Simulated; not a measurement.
# (CdS)3(BeTe)1 [001] superlattice, started as zinc blende: phonon inputs changed, part 2 of 2

Which inputs matter for the phonons of (CdS)3(BeTe)1 [001] superlattice, started as zinc blende, and which break the run?

DFT LDA, scalar-relativistic, plane waves, PAW.

So far: Starting point; Linear response at the zone centre.

The structure was built from a prototype and need not be the compound's stable phase.

In doubt: the program warns that the response may not be converged on this k-mesh (step 2), which bears on the force constants and all frequencies.

### 2. Linear response at the zone centre (continued)

Without the LO-TO term. Patterns of degenerate modes are one choice out of their space. The modes at Γ (shares of kinetic energy by element, %):

```
mode  frequency (cm⁻¹)  symmetry  Be %  Cd %  S %  Te %
   1               0.0  acoustic     2    59   17    22
   2               0.0  acoustic     2    59   17    22
   3               0.0  acoustic     2    59   17    22
   4              43.0        B1     0    70    8    22
   5              43.7        B2     1    69   13    16
   6              48.3        B2     0    83   14     3
   7              49.1        B1     0    85   15     1
   8              75.6        B2     2    43    3    52
   9             100.4        A1     0    64    7    29
  10             103.0        B1    22    19   57     2
  11             121.7        A1     1    74   14    11
  12             158.8        B1     3    34   10    53
  13             172.7        A1     1    68    2    30
  14             252.3        B1     2    19   80     0
  15             254.0        B2     0    19   80     0
  16             257.0        A1     3    13   78     6
  17             270.4        B1     4    14   82     0
  18             271.0        B2     1    14   85     0
  19             282.4        A1     2    13   84     0
  20             283.9        B2     0    12   87     1
  21             300.1        B1    68     0   32     0
  22             307.3        A1     0     8   92     0
  23             458.5        B2    93     0    2     5
  24             487.0        A1    92     0    7     1
```

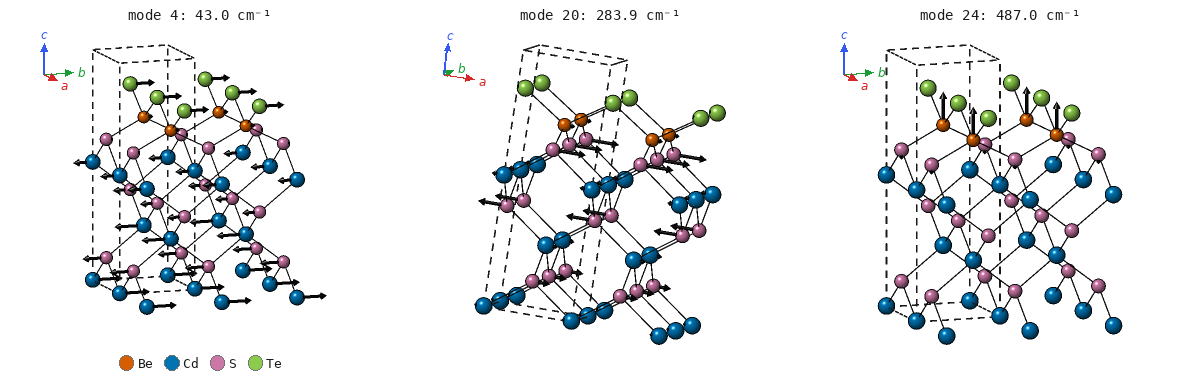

Displacement patterns of modes 4, 20 and 24 at Γ; arrows are exaggerated. 2×2×1 cells are drawn. Some periodic images of atoms are drawn too.

Before it was imposed, the acoustic sum rule was missed by 7.1e-5 eV/Å² and the charge sum rule by 0.019 e. Small misses are needed for a sound result but don't prove that mesh and cutoff are converged. The lowest optical mode is real, 43.0 cm⁻¹.

The log warns of the k mesh: “the force constants stand on the 8×8×4 k-mesh, whose period is 9.01 times the interband length at k = (0.0000, 0.0000, 0.0000), direct gap 0.531 eV, under 14: take them and everything formed from them as unconverged”.

### 3. Test: a typed displacement of 0.3 Å

The change under test: a typed displacement of 0.3 Å. A short step drowns in force noise and a long one picks up anharmonic terms. Against the base run the input also has finite displacements, to which this key belongs, in place of linear response, in the unit cell, no field response, no Raman tensors and a cap on SCF iterations.

File input.yaml:

```yaml
crystal:
  lattice:
    - [2.8497923331, 2.8497923331, 0.0]
    - [-2.7891129016, 2.7891129016, 0.0]
    - [0.0, 0.0, 11.6284694852]
  atoms:
    - { symbol: Be, position: [0.5, 0.5, 0.7276941699] }
    - { symbol: Cd, position: [0.0, 0.0, 0.0035804709] }
    - { symbol: Cd, position: [0.5, 0.5, 0.2590038922] }
    - { symbol: Cd, position: [0.0, 0.0, 0.5140850739] }
    - { symbol: S, position: [0.5, 1.0, 0.1288274428] }
    - { symbol: S, position: [1.0, 0.5, 0.3840259301] }
    - { symbol: S, position: [0.5, 1.0, 0.6411344471] }
    - { symbol: Te, position: [1.0, 0.5, 0.8416485733] }
kpoints:
  mp_grid: { grid: [8, 8, 4] }
hamiltonian:
  xc: lda
scf:
  occupations: { method: fixed }
  max_iter: 50
output:
  eigenvalues: true
phonons:
  method: fd
  supercell: [1, 1, 1]
  amplitude: 0.3
```

Launch:

```bash
> dft run input.yaml --threads 8 --pin off --max-ram 14336MiB --backend cpu --events-out ev --progress --plain --runs-dir out
```

Numbers of over 12 decimals in the logs are rounded to 6 here.

Output:

```text
[...]
Crystal: 8 atoms, lattice volume = 184.855 Å³
Basis set: ecut = 420 eV, 3635 PW (Γ)
Bands: 58, of which v1, the nominal top of the filled ones, is band 48 counted from 1 (47 counted from 0)
Symmetry: 4 space group operations
k-points: 75 of 256 (time reversal used)
[...]
SCF iter   1: F=—  HF=-33882.086793 eV  |F-HF|=—  |Δ(HF+E_count)|=         —  Δρ=7.83e-3  dr2=1.18e-1  ethr=1.77e-3  ⟨swp⟩=5.5  Hψ=14699  notcnv=0  defer=573
[...]
SCF iter   9: F=-33882.049409 eV  HF=-33882.049409 eV  |F-HF|=4.00e-10  |Δ(HF+E_count)|=  1.67e-10  Δρ=7.08e-7  dr2=8.17e-10  ethr=1.04e-12  ⟨swp⟩=14.0  Hψ=23524  notcnv=0
SCF 1 converged in 9 iterations: F = -33882.049409 eV  dr2 = 8.17e-10
[...]
WARN: the harmonic batch is taken at displacements of 0.0375 Å and a dr2 threshold of 1.0e-9 eV from here on, in place of the typed 0.3 Å and 1.0e-9 eV, a step that its levels, its solves or its constants may not bear out (scf.occupations.method, Limitations)
SCF iter   1: F=—  HF=-33882.086793 eV  |F-HF|=—  |Δ(HF+E_count)|=         —  Δρ=7.83e-3  dr2=1.18e-1  ethr=1.77e-3  ⟨swp⟩=5.5  Hψ=14699  notcnv=0  defer=573
[...]
SCF iter   9: F=-33882.049409 eV  HF=-33882.049409 eV  |F-HF|=4.00e-10  |Δ(HF+E_count)|=  1.67e-10  Δρ=7.08e-7  dr2=8.17e-10  ethr=1.04e-12  ⟨swp⟩=14.0  Hψ=23524  notcnv=0
SCF 2 converged in 9 iterations: F = -33882.049409 eV  dr2 = 8.17e-10
Symmetry: 1 space group operations
k-points: 132 of 256 (time reversal used)
[...]
iter 1 solved again at ethr=1.48e-6 eV; its pass at ethr=3.10e-3 eV (dr2=1.43e-3 eV) is discarded
[...]
SCF iter   9: F=-33882.044953 eV  HF=-33882.044953 eV  |F-HF|=0.00e0  |Δ(HF+E_count)|=  7.28e-12  Δρ=5.50e-8  dr2=8.82e-12  ethr=1.00e-12  ⟨swp⟩=4.4  Hψ=24956  notcnv=0
SCF 3 converged in 9 iterations: F = -33882.044953 eV  dr2 = 8.82e-12
[...]
SCF iter   9: F=-33882.044935 eV  HF=-33882.044935 eV  |F-HF|=1.46e-11  |Δ(HF+E_count)|=  2.18e-11  Δρ=6.39e-8  dr2=1.25e-11  ethr=1.00e-12  ⟨swp⟩=4.5  Hψ=24952  notcnv=0
SCF 4 converged in 9 iterations: F = -33882.044935 eV  dr2 = 1.25e-11
[...]
SCF iter   9: F=-33882.044885 eV  HF=-33882.044885 eV  |F-HF|=7.28e-12  |Δ(HF+E_count)|=  7.28e-12  Δρ=5.37e-8  dr2=9.67e-12  ethr=1.00e-12  ⟨swp⟩=4.1  Hψ=24684  notcnv=0
SCF 5 converged in 9 iterations: F = -33882.044885 eV  dr2 = 9.67e-12
[...]
SCF iter   9: F=-33882.044900 eV  HF=-33882.044900 eV  |F-HF|=0.00e0  |Δ(HF+E_count)|=  7.28e-12  Δρ=5.56e-8  dr2=1.03e-11  ethr=1.00e-12  ⟨swp⟩=4.2  Hψ=24977  notcnv=0
SCF 6 converged in 9 iterations: F = -33882.044900 eV  dr2 = 1.03e-11
[...]
SCF iter   8: F=-33882.043977 eV  HF=-33882.043977 eV  |F-HF|=2.18e-11  |Δ(HF+E_count)|=  1.09e-10  Δρ=1.46e-7  dr2=6.08e-11  ethr=1.00e-12  ⟨swp⟩=5.1  Hψ=26499  notcnv=0
SCF 7 converged in 8 iterations: F = -33882.043977 eV  dr2 = 6.08e-11
[...]
SCF iter   8: F=-33882.043970 eV  HF=-33882.043970 eV  |F-HF|=2.91e-11  |Δ(HF+E_count)|=  1.16e-10  Δρ=1.44e-7  dr2=6.06e-11  ethr=1.00e-12  ⟨swp⟩=5.1  Hψ=26512  notcnv=0
SCF 8 converged in 8 iterations: F = -33882.043970 eV  dr2 = 6.06e-11
[...]
SCF iter   8: F=-33882.043898 eV  HF=-33882.043898 eV  |F-HF|=5.82e-11  |Δ(HF+E_count)|=  7.28e-11  Δρ=1.69e-7  dr2=7.37e-11  ethr=1.00e-12  ⟨swp⟩=5.2  Hψ=26560  notcnv=0
SCF 9 converged in 8 iterations: F = -33882.043898 eV  dr2 = 7.37e-11
[...]
SCF iter   8: F=-33882.043905 eV  HF=-33882.043905 eV  |F-HF|=7.28e-12  |Δ(HF+E_count)|=  1.46e-11  Δρ=1.83e-7  dr2=6.83e-11  ethr=1.00e-12  ⟨swp⟩=5.1  Hψ=27444  notcnv=0
SCF 10 converged in 8 iterations: F = -33882.043905 eV  dr2 = 6.83e-11
[...]
SCF iter   8: F=-33882.044054 eV  HF=-33882.044054 eV  |F-HF|=2.91e-11  |Δ(HF+E_count)|=  1.09e-10  Δρ=1.52e-7  dr2=7.15e-11  ethr=1.00e-12  ⟨swp⟩=5.1  Hψ=26533  notcnv=0
SCF 11 converged in 8 iterations: F = -33882.044054 eV  dr2 = 7.15e-11
[...]
SCF iter   8: F=-33882.044030 eV  HF=-33882.044030 eV  |F-HF|=2.18e-11  |Δ(HF+E_count)|=  1.09e-10  Δρ=1.51e-7  dr2=5.93e-11  ethr=1.00e-12  ⟨swp⟩=5.0  Hψ=26519  notcnv=0
SCF 12 converged in 8 iterations: F = -33882.044030 eV  dr2 = 5.93e-11
[...]
SCF iter   8: F=-33882.044710 eV  HF=-33882.044710 eV  |F-HF|=1.46e-11  |Δ(HF+E_count)|=  5.09e-11  Δρ=1.27e-7  dr2=4.29e-11  ethr=1.00e-12  ⟨swp⟩=5.0  Hψ=26498  notcnv=0
SCF 13 converged in 8 iterations: F = -33882.044710 eV  dr2 = 4.29e-11
[...]
SCF iter   8: F=-33882.044631 eV  HF=-33882.044631 eV  |F-HF|=2.18e-11  |Δ(HF+E_count)|=  6.55e-11  Δρ=1.20e-7  dr2=4.06e-11  ethr=1.00e-12  ⟨swp⟩=5.0  Hψ=26433  notcnv=0
SCF 14 converged in 8 iterations: F = -33882.044631 eV  dr2 = 4.06e-11
[...]
SCF iter   9: F=-33882.044857 eV  HF=-33882.044857 eV  |F-HF|=7.28e-12  |Δ(HF+E_count)|=  7.28e-12  Δρ=6.17e-8  dr2=1.10e-11  ethr=1.00e-12  ⟨swp⟩=4.1  Hψ=24974  notcnv=0
SCF 15 converged in 9 iterations: F = -33882.044857 eV  dr2 = 1.10e-11
[...]
SCF iter   9: F=-33882.044863 eV  HF=-33882.044863 eV  |F-HF|=7.28e-12  |Δ(HF+E_count)|=    0.00e0  Δρ=6.20e-8  dr2=1.13e-11  ethr=1.00e-12  ⟨swp⟩=4.3  Hψ=25080  notcnv=0
SCF 16 converged in 9 iterations: F = -33882.044863 eV  dr2 = 1.13e-11
[...]
SCF iter   9: F=-33882.045578 eV  HF=-33882.045578 eV  |F-HF|=1.46e-11  |Δ(HF+E_count)|=    0.00e0  Δρ=5.40e-8  dr2=8.30e-12  ethr=1.00e-12  ⟨swp⟩=4.1  Hψ=24715  notcnv=0
SCF 17 converged in 9 iterations: F = -33882.045578 eV  dr2 = 8.30e-12
[...]
SCF iter   8: F=-33882.045683 eV  HF=-33882.045683 eV  |F-HF|=3.64e-11  |Δ(HF+E_count)|=  8.00e-11  Δρ=1.88e-7  dr2=9.18e-11  ethr=1.00e-12  ⟨swp⟩=5.1  Hψ=26559  notcnv=0
SCF 18 converged in 8 iterations: F = -33882.045683 eV  dr2 = 9.18e-11
the harmonic batch is solved at displacements of 0.01875 Å and a dr2 threshold of 1.0e-9 eV too, to whose constants those of 0.0375 Å and 1.0e-9 eV are held (scf.occupations.method, Limitations)
SCF iter   1: F=—  HF=-33882.086793 eV  |F-HF|=—  |Δ(HF+E_count)|=         —  Δρ=7.83e-3  dr2=1.18e-1  ethr=1.77e-3  ⟨swp⟩=5.5  Hψ=14699  notcnv=0  defer=573
[...]
SCF iter   9: F=-33882.049409 eV  HF=-33882.049409 eV  |F-HF|=4.00e-10  |Δ(HF+E_count)|=  1.67e-10  Δρ=7.08e-7  dr2=8.17e-10  ethr=1.04e-12  ⟨swp⟩=14.0  Hψ=23524  notcnv=0
SCF 19 converged in 9 iterations: F = -33882.049409 eV  dr2 = 8.17e-10
[...]
SCF iter   8: F=-33882.048302 eV  HF=-33882.048302 eV  |F-HF|=0.00e0  |Δ(HF+E_count)|=  5.82e-11  Δρ=1.12e-7  dr2=3.11e-11  ethr=1.00e-12  ⟨swp⟩=5.0  Hψ=26298  notcnv=0
SCF 20 converged in 8 iterations: F = -33882.048302 eV  dr2 = 3.11e-11
[...]
SCF iter   8: F=-33882.048285 eV  HF=-33882.048285 eV  |F-HF|=7.28e-12  |Δ(HF+E_count)|=  5.09e-11  Δρ=1.22e-7  dr2=3.62e-11  ethr=1.00e-12  ⟨swp⟩=5.1  Hψ=26357  notcnv=0
SCF 21 converged in 8 iterations: F = -33882.048285 eV  dr2 = 3.62e-11
[...]
SCF iter   8: F=-33882.048276 eV  HF=-33882.048276 eV  |F-HF|=7.28e-12  |Δ(HF+E_count)|=  1.46e-11  Δρ=1.04e-7  dr2=2.92e-11  ethr=1.00e-12  ⟨swp⟩=5.0  Hψ=25957  notcnv=0
SCF 22 converged in 8 iterations: F = -33882.048276 eV  dr2 = 2.92e-11
[...]
SCF iter   8: F=-33882.048285 eV  HF=-33882.048285 eV  |F-HF|=0.00e0  |Δ(HF+E_count)|=  1.46e-11  Δρ=1.04e-7  dr2=2.89e-11  ethr=1.00e-12  ⟨swp⟩=5.0  Hψ=26121  notcnv=0
SCF 23 converged in 8 iterations: F = -33882.048285 eV  dr2 = 2.89e-11
[...]
SCF iter   8: F=-33882.048053 eV  HF=-33882.048053 eV  |F-HF|=7.28e-12  |Δ(HF+E_count)|=  2.91e-11  Δρ=6.80e-8  dr2=1.30e-11  ethr=1.00e-12  ⟨swp⟩=4.4  Hψ=24068  notcnv=0
SCF 24 converged in 8 iterations: F = -33882.048053 eV  dr2 = 1.30e-11
[...]
SCF iter   8: F=-33882.048049 eV  HF=-33882.048049 eV  |F-HF|=7.28e-12  |Δ(HF+E_count)|=  3.64e-11  Δρ=6.47e-8  dr2=1.28e-11  ethr=1.00e-12  ⟨swp⟩=4.4  Hψ=23911  notcnv=0
SCF 25 converged in 8 iterations: F = -33882.048049 eV  dr2 = 1.28e-11
[...]
SCF iter   8: F=-33882.048032 eV  HF=-33882.048032 eV  |F-HF|=7.28e-12  |Δ(HF+E_count)|=  1.46e-11  Δρ=8.36e-8  dr2=1.79e-11  ethr=1.00e-12  ⟨swp⟩=4.9  Hψ=25408  notcnv=0
SCF 26 converged in 8 iterations: F = -33882.048032 eV  dr2 = 1.79e-11
[...]
SCF iter   8: F=-33882.048033 eV  HF=-33882.048033 eV  |F-HF|=0.00e0  |Δ(HF+E_count)|=    0.00e0  Δρ=8.98e-8  dr2=1.74e-11  ethr=1.00e-12  ⟨swp⟩=4.7  Hψ=25060  notcnv=0
SCF 27 converged in 8 iterations: F = -33882.048033 eV  dr2 = 1.74e-11
[...]
SCF iter   8: F=-33882.048075 eV  HF=-33882.048075 eV  |F-HF|=7.28e-12  |Δ(HF+E_count)|=  2.91e-11  Δρ=6.55e-8  dr2=1.32e-11  ethr=1.00e-12  ⟨swp⟩=4.5  Hψ=25045  notcnv=0
SCF 28 converged in 8 iterations: F = -33882.048075 eV  dr2 = 1.32e-11
[...]
SCF iter   8: F=-33882.048061 eV  HF=-33882.048061 eV  |F-HF|=7.28e-12  |Δ(HF+E_count)|=  3.64e-11  Δρ=7.02e-8  dr2=1.26e-11  ethr=1.00e-12  ⟨swp⟩=4.4  Hψ=24925  notcnv=0
SCF 29 converged in 8 iterations: F = -33882.048061 eV  dr2 = 1.26e-11
[...]
SCF iter   7: F=-33882.048227 eV  HF=-33882.048227 eV  |F-HF|=1.46e-11  |Δ(HF+E_count)|=  7.28e-12  Δρ=1.87e-7  dr2=9.97e-11  ethr=1.00e-12  ⟨swp⟩=3.1  Hψ=29983  notcnv=0
SCF 30 converged in 7 iterations: F = -33882.048227 eV  dr2 = 9.97e-11
[...]
SCF iter   7: F=-33882.048223 eV  HF=-33882.048223 eV  |F-HF|=2.18e-11  |Δ(HF+E_count)|=  4.37e-11  Δρ=1.81e-7  dr2=9.13e-11  ethr=1.00e-12  ⟨swp⟩=3.5  Hψ=30037  notcnv=0
SCF 31 converged in 7 iterations: F = -33882.048223 eV  dr2 = 9.13e-11
[...]
SCF iter   8: F=-33882.048271 eV  HF=-33882.048271 eV  |F-HF|=0.00e0  |Δ(HF+E_count)|=  3.64e-11  Δρ=1.24e-7  dr2=3.51e-11  ethr=1.00e-12  ⟨swp⟩=5.0  Hψ=25964  notcnv=0
SCF 32 converged in 8 iterations: F = -33882.048271 eV  dr2 = 3.51e-11
[...]
SCF iter   8: F=-33882.048274 eV  HF=-33882.048274 eV  |F-HF|=7.28e-12  |Δ(HF+E_count)|=  4.37e-11  Δρ=1.23e-7  dr2=3.58e-11  ethr=1.00e-12  ⟨swp⟩=5.0  Hψ=26416  notcnv=0
SCF 33 converged in 8 iterations: F = -33882.048274 eV  dr2 = 3.58e-11
[...]
SCF iter   8: F=-33882.048451 eV  HF=-33882.048451 eV  |F-HF|=1.46e-11  |Δ(HF+E_count)|=  2.91e-11  Δρ=1.05e-7  dr2=2.72e-11  ethr=1.00e-12  ⟨swp⟩=5.1  Hψ=25890  notcnv=0
SCF 34 converged in 8 iterations: F = -33882.048451 eV  dr2 = 2.72e-11
[...]
SCF iter   8: F=-33882.048479 eV  HF=-33882.048479 eV  |F-HF|=7.28e-12  |Δ(HF+E_count)|=  1.46e-11  Δρ=9.67e-8  dr2=2.47e-11  ethr=1.00e-12  ⟨swp⟩=5.0  Hψ=25797  notcnv=0
SCF 35 converged in 8 iterations: F = -33882.048479 eV  dr2 = 2.47e-11
the harmonic batch is taken at displacements of 0.01875 Å and a dr2 threshold of 1.0e-9 eV from here on, in place of 0.0375 Å and 1.0e-9 eV, a step that its levels, its solves or its constants may not bear out (scf.occupations.method, Limitations); of what is allowed (1 % of a squared frequency or a pattern's product, and what the solves leave) the two part by 0.52
SCF converged after 9 iterations
Free energy (F): -33882.049409 eV
[...]
Internal energy: -33882.049409 eV  (E = F + TS)
E sigma→0 (E₀):  -33882.049409 eV
Fermi energy:    8.165956 eV
[...]
--- Forces (eV/Å), atoms counted from 1 ---
  atom   1  Be     0.00000000     0.00000000    -0.00089552
  atom   2  Cd     0.00000000     0.00000000     0.00094156
  atom   3  Cd     0.00000000     0.00000000    -0.00011612
  atom   4  Cd     0.00000000     0.00000000    -0.00041444
  atom   5  S      0.00000000     0.00000000     0.00066102
  atom   6  S      0.00000000    -0.00000000     0.00023620
  atom   7  S     -0.00000000    -0.00000000    -0.00035348
  atom   8  Te     0.00000000     0.00000000    -0.00001872
  max |Σ_I F_I| component: 4.05e-5 eV/Å
--- Band table (eV; the first three rows and the last of 75) ---
  k-point 0: bands = [... 44 lower, 6.6732, 7.0864, 7.5229, 8.1323, 8.6631, 10.1208, 10.7659, 11.0025, ... 6 higher]
  k-point 1: bands = [... 44 lower, 6.7317, 6.7615, 7.4347, 8.1001, 8.9740, 10.0848, 10.6449, 10.9906, ... 6 higher]
  k-point 2: bands = [... 44 lower, 6.7479, 6.7883, 7.3133, 8.0663, 9.3329, 9.9633, 10.5226, 10.9638, ... 6 higher]
  k-point 74: bands = [... 44 lower, 4.8988, 4.9262, 5.3408, 5.4119, 10.7551, 11.0618, 11.0733, 11.2647, ... 6 higher]
--- Phonons: 16 displaced members + reference (amplitude 0.01875 Å, Σ member SCF iterations 126) ---
  symmetry images taken by strict's conditions (phonons.symmetry_images: auto; settled by no image being taken that strict refuses)
  ASR residual: 4.859e-4 → 0.000e0 eV/Å²; symmetrization residual: 1.800e-4 eV/Å²
  largest component of a force at the reference: 9.4e-4 eV/Å
[...]
density of states and harmonic sums: on the 15×16×6 q-mesh, interpolated from the force constants of a 1×1×1 supercell (no non-analytic term)
  largest difference from the sums on the solved wave vectors: F 3.69e-1 eV, S 6.28e-4 and C_V 2.58e-4 eV/K
  zero-point energy: 0.291359 eV/cell   skipped modes (ω ≤ 0): 3   left out of the sums: 8.68e-5 of the cell's modes: C_V's classical limit lies that fraction below 3 k_B per atom; for a crystal, a wire or a layer, F and S can be off by more, and a phonons.interpolated_qmesh denser along its periods is the remedy for the sampling
```

It took 4.3 min on 8 threads of Intel Xeon 6975P-C (Granite Rapids), shared host; peak memory 1.4 GiB.

Numbers from this step:

```
sum-rule residual before enforcement                    : 4.86e-4 eV/Å²
highest optical mode at the zone centre (no LO-TO term) : 487.1 cm⁻¹
lowest optical zone-centre mode                         : 43 cm⁻¹
```

Without the LO-TO term. Patterns of degenerate modes are one choice out of their space. The modes at Γ (shares of kinetic energy by element, %):

```
mode  frequency (cm⁻¹)  symmetry  Be %  Cd %  S %  Te %
   1               0.0  acoustic     2    59   17    22
   2               0.0  acoustic     2    59   17    22
   3               0.0  acoustic     2    59   17    22
   4              43.0        B1     0    70    8    22
   5              43.7        B2     1    69   13    16
   6              48.3        B2     0    83   14     3
   7              49.0        B1     0    85   15     1
   8              75.6        B2     2    43    3    52
   9             100.4        A1     0    64    7    29
  10             102.9        B1    22    19   57     2
  11             121.8        A1     1    74   14    11
  12             158.9        B1     3    34   10    53
  13             172.7        A1     1    68    2    30
  14             252.4        B1     1    19   80     0
  15             254.0        B2     0    19   80     0
  16             257.1        A1     3    13   78     6
  17             270.5        B1     4    14   82     0
  18             271.0        B2     1    14   85     0
  19             282.5        A1     2    13   84     0
  20             284.0        B2     0    12   87     1
  21             300.2        B1    68     0   32     0
  22             307.4        A1     0     8   92     0
  23             458.6        B2    93     0    2     5
  24             487.1        A1    92     0    7     1
```

With finite displacements and a typed displacement of 0.3 Å in place of linear response, the modes at Γ move by up to 0.1 cm⁻¹. The program judged the typed step too long and went on with 0.01875 Å, as its log says.

### 4. What came out

- highest optical mode at the zone centre (no LO-TO term), base: 487 cm⁻¹
- lowest optical zone-centre mode, base: 43.0 cm⁻¹
- highest optical mode at the zone centre (no LO-TO term), a typed displacement of 0.3 Å: 487 cm⁻¹
- lowest optical zone-centre mode, a typed displacement of 0.3 Å: 43.0 cm⁻¹

**Reading.** With finite displacements and a typed displacement of 0.3 Å in place of linear response, the modes at Γ move by up to 0.1 cm⁻¹. The program judged the typed step too long and went on with 0.01875 Å, as its log says. With the field response the log warns that the k mesh is coarse for the force constants too, so the frequencies may not be converged. Spin-orbit coupling is left out, which can matter for the heavy elements here. The starting cell was built on a prototype and not taken from a measurement, so the phase need not exist. These are harmonic frequencies at zero temperature: anharmonic shifts, linewidths and thermal expansion are left out.

[Logs are printed without paths, hosts, clocks, repeated set-up lines and the standing remarks that a program may print on its own settings, such as how far it seeks lower states.]

[Hosts, paths, dates, database ids (printed as entryN), source tags and the programs' standing remarks are cut or masked in the printed files.]
